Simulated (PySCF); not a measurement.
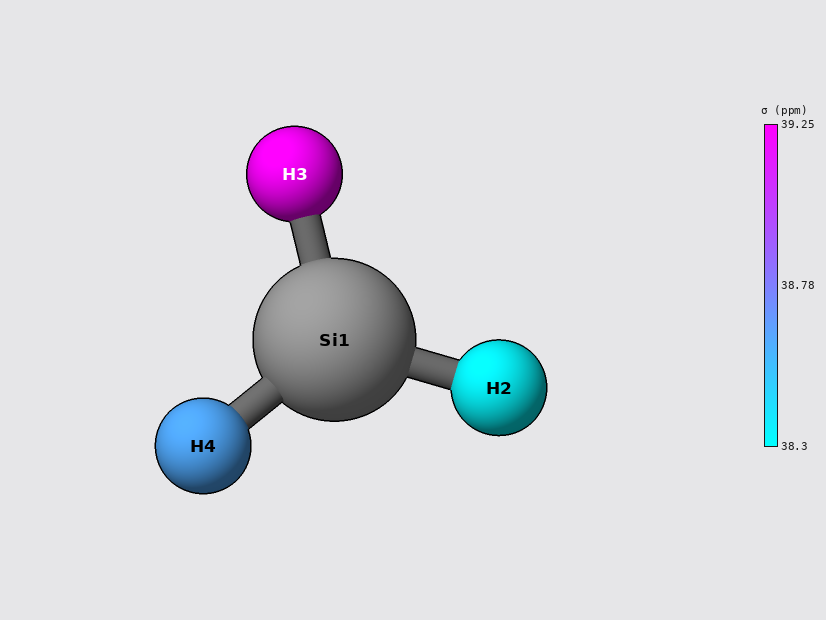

Atoms are coloured by their isotropic NMR shieldings (H only, the others grey). Charge −1, singlet. Geometry: a frame of a GFN2-xTB molecular-dynamics simulation, not a minimum. Properties computed with GIAO PBE0/pcSseg-1 NMR shielding, non-relativistic, gas phase (PySCF 2.14.0).

Give the isotropic NMR shieldings of the H atoms atom by atom.

```json
{"atom": "H2", "σ (ppm)": "38.33"}
{"atom": "H3", "σ (ppm)": "39.24"}
{"atom": "H4", "σ (ppm)": "38.61"}
```

Run time: the PBE0/pcSseg-1 NMR shielding run behind this (4 atoms in its input) took 0.42 s of wall time on one thread of Arm Neoverse V2, with a peak memory of 0.26 GiB. The host was shared with other jobs, which can slow a run.
